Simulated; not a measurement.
BFH2

The calculation's input:

```
crystal:
  periodic: [false, false, false]
  atoms:
    - { symbol: B, position_ang: [0.265503, 0.0, 0.153306] }
    - { symbol: H, position_ang: [0.37425, 0.0, 1.321504] }
    - { symbol: H, position_ang: [1.331586, 0.0, -0.336571] }
    - { symbol: F, position_ang: [-0.871439, 0.0, -0.50314] }
basis:
  gaussian: { orbitals: "6-31G*" }
hamiltonian:
  xc: pbe0
  dispersion: d4
relax:
  f_tol: 0.03
  max_steps: 50
output:
  orbitals: {}
```

Run with:

```sh
dft run input.yaml --threads 1 --pin off --max-ram 2048MiB --backend cpu --events-out ev --progress --plain --runs-dir out
```

The fields are those of the run's last geometry, not of the input's.

All numbers below come from RKS PBE0-D4/6-31G*.

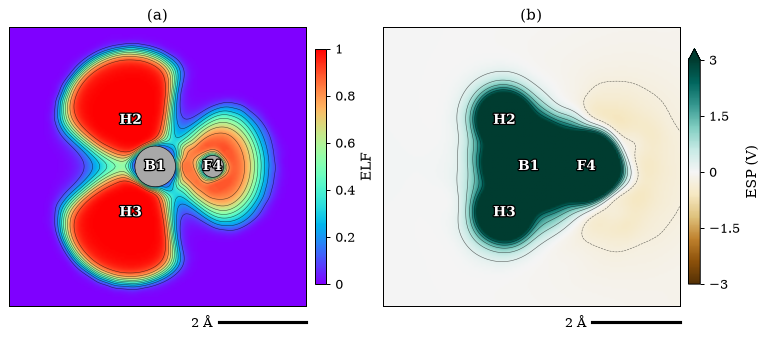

Figure 1. (a) electron localisation function; (b) electrostatic potential on the molecular plane. Grey discs cover the atomic cores in the ELF map.

Q: Describe what can be read from this map.

A: The plane passes through B, H and F nuclei. B–F (1.32 Å): the ELF peaks at about 0.85 between the atoms: a polar covalent bond. B–H (1.20 Å): the ELF climbs to about 1 towards the hydrogen, as it does in any bond to H: an ordinary covalent bond to hydrogen. The ELF also peaks beside F4, away from the bonds: lone-pair regions. In this plane, outside the dense part of the molecule, the potential is most negative (−0.6 V) near F4.

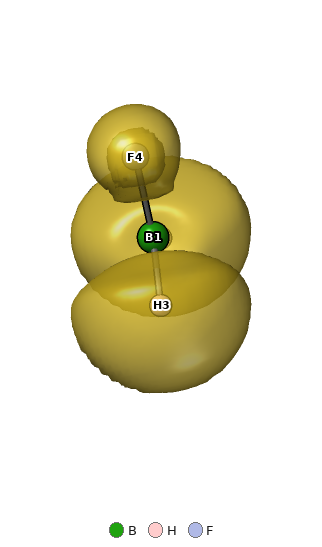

Figure 2. Isosurface of the electron localisation function at 0.8 (yellow), seen at an oblique angle. Only the valence region is drawn (cores and ρ < 0.01 e/Å³ removed).

Q: Where are the electrons localised?

A: The surface consists of two regions around hydrogen nuclei and one region on F in which the atom's valence shell and bonds are merged.

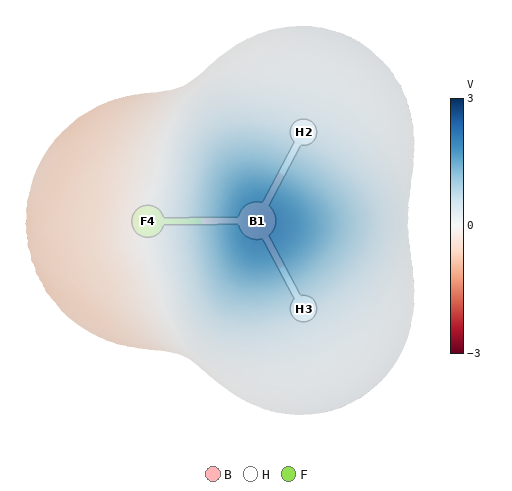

Figure 3. The electrostatic potential painted on the density surface at 0.002 e/bohr³, seen across its widest extent; red is negative and blue positive.

Q: Which sites attract a positive test charge, and which a negative one?

A: A positive charge is drawn to the negative regions and a negative charge to the positive ones. The most negative region (about −0.6 V) lies over F4, the most positive (about +2.0 V) over B1.

Timing: the PBE0-D4/6-31G* relaxation behind this (4 atoms in its input) took 3.8 s of wall time on one thread of Arm Neoverse V1, with a peak memory of 0.094 GiB. The host was shared, so the time is rough. The program was a development build.
